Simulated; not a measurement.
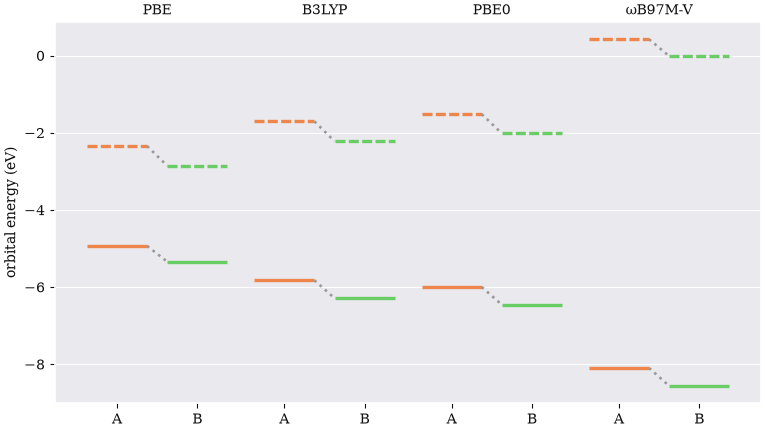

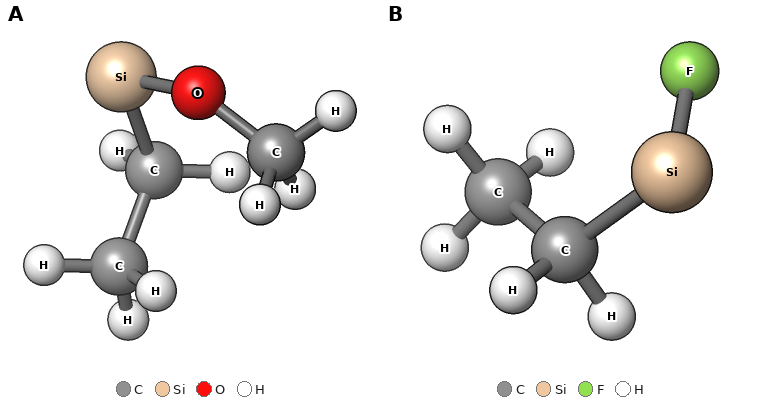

One change: A, C₃H₈OSi (SMILES CC[Si]OC), becomes B, C₂H₅FSi (SMILES CC[Si]F). CH₃O (bound through O) on Si is replaced by F. HOMO (solid) and LUMO (dashed) computed in def2-TZVPP at PBE0-D4/def2-TZVP geometries, both minima by their frequencies, gas phase. Empty levels above zero depend strongly on the basis.

What does the change do to HOMO and LUMO?

Answer. PBE: the HOMO falls by 0.41 eV, the LUMO falls by 0.51 eV, and the separation goes from 2.59 to 2.48 eV. B3LYP: the HOMO falls by 0.47 eV, the LUMO falls by 0.51 eV, and the separation goes from 4.12 to 4.07 eV. PBE0: the HOMO falls by 0.46 eV, the LUMO falls by 0.50 eV, and the separation goes from 4.48 to 4.44 eV. ωB97M-V: the HOMO falls by 0.46 eV, the LUMO falls by 0.44 eV, and the separation goes from 8.52 to 8.55 eV.

Do the functionals agree on the effect?

Answer. They agree on the direction for both levels; the HOMO shift lies between −0.47 and −0.41 eV and the LUMO shift between −0.51 and −0.44 eV, while the separations themselves differ by up to 6.1 eV between functionals.

Caveats: one conformer of each flexible molecule.
